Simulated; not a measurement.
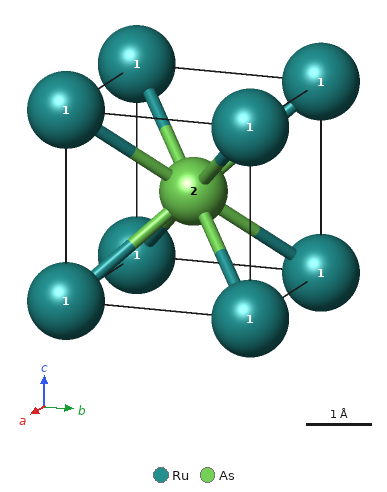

Fig. 1: The input geometry (ball-and-stick view of the cell of the calculation, seen slightly off an axis; atoms are numbered from 1 in the order of the input). Near neighbours in the crystal (not all of them lie inside the picture): Ru has 8 As at 2.63 Å; As has 8 Ru at 2.63 Å.

# Run report: RuAs, single-point calculation

RuAs (Pm-3m, 2 atoms in the cell), set up with DFT, PBEsol, plane waves, norm-conserving potentials.

## The input
```yaml
crystal:
  lattice:
    - [3.0403928357, 0.0, 0.0]
    - [0.0, 3.0403928357, 0.0]
    - [0.0, 0.0, 3.0403928357]
  atoms:
    - { symbol: Ru, position: [0.0, 0.0, 0.0] }
    - { symbol: As, position: [0.5, 0.5, 0.5] }
kpoints:
  mp_grid: { grid: [14, 14, 14] }
scf:
  occupations: { method: fermi_dirac, width: 0.3 }
  n_extra_bands: 0
  max_iter: 80
hamiltonian:
  xc: pbesol
  pseudopotentials: { kind: nc }
output:
  forces: true
  stress: true
  eigenvalues: true
```

Run on 1 thread of Arm Neoverse V1, 24 GiB of memory available, shared host.

Command:
```bash
dft run input.yaml --threads 1 --pin off --max-ram 2048MiB --backend cpu --events-out ev --progress --plain --runs-dir out
```

## Log
```
Error: inconsistent input (scf.n_extra_bands, scf.occupations.method): n_bands = 16 leaves no empty band above the 16 bands per channel that the deck's 31 electrons occupy, and the occupations search for the Fermi level (a smearing at a finite width, or tetrahedra): a level found among occupied bands alone can fill a metal as an insulator; raise scf.n_extra_bands until at least 17 bands are solved (omitted, it auto-derives to 21) (see scf.n_extra_bands in the input reference)
```

## What the run reported

- outcome: refused by the program
- space group (tolerance 0.01 Å): Pm-3m (221)

## Diagnosis

This input holds a deliberate fault: too few bands (`scf.n_extra_bands` and `scf.occupations`). Smearing needs empty bands above the Fermi level. The program refused the input: “inconsistent input (scf.n_extra_bands, scf.occupations.method): n_bands = 16 leaves no empty band above the 16 bands per channel that the deck's 31 electrons occupy, and the occupations search for the Fermi level (a smearing at a finite width, or tetrahedra): a level found among occupied bands alone can fill a metal as an insulator …”

Timing: the run behind this (2 atoms in its input) lasted 0.04 s of wall time on one thread of Arm Neoverse V1. The machine was shared, and the program was a development build.
